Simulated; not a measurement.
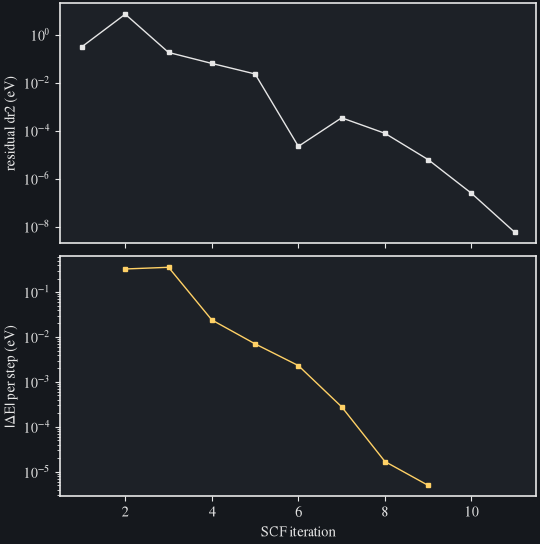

The plot shows the SCF iterations of a calculation: density residual dr2, step-to-step change of the Harris–Foulkes energy. Energy differences below 3 × 10⁻⁶ eV aren't drawn. The starting density is a sum of atomic densities corrected by a trained network.

AlCdO$_{4}$ (6 atoms in the cell), run with an electronic-structure code.

```
crystal:
  lattice:
    - [3.45299734, 0.0, 0.0]
    - [0.0, 3.45299734, 0.0]
    - [0.0, 0.0, 6.6048140625]
  atoms:
    - { symbol: Al, position: [0.0, 0.0, 0.0] }
    - { symbol: Cd, position: [0.5, 0.5, 0.5] }
    - { symbol: O, position: [0.0, 0.0, 0.6198873366] }
    - { symbol: O, position: [0.5, 0.0, 0.0] }
    - { symbol: O, position: [0.0, 0.5, 0.0] }
    - { symbol: O, position: [0.0, 0.0, 0.3801126634] }
basis:
  ecutwfc: 420
kpoints:
  mp_grid: { grid: [12, 12, 6] }
hamiltonian:
  xc: pbe
scf:
  occupations: { method: gaussian, width: 0.1 }
  algorithm: density_mixing
output:
  forces: true
  eigenvalues: true
  stress: true
```

Launched with:
```bash
dft run input.yaml --threads 1 --pin off --max-ram 2048MiB --backend cpu --events-out ev --progress --plain --runs-dir out
```

> How did this run end?

Converged, in 11 iterations. The residual falls unevenly and jumps up by a factor of two or more twice on the way down, most sharply at step 2 (by a factor of about 25).

> Read the residual at the first and at the last step drawn.

It starts near 0.3 and ends near 6 × 10⁻⁹ eV.

Timing: the run behind this (6 atoms in its input) took 6.8 s on one thread of Intel Xeon 6975P-C (Granite Rapids), with a peak memory of 0.49 GiB. The host was shared with other jobs. The program was a development build.
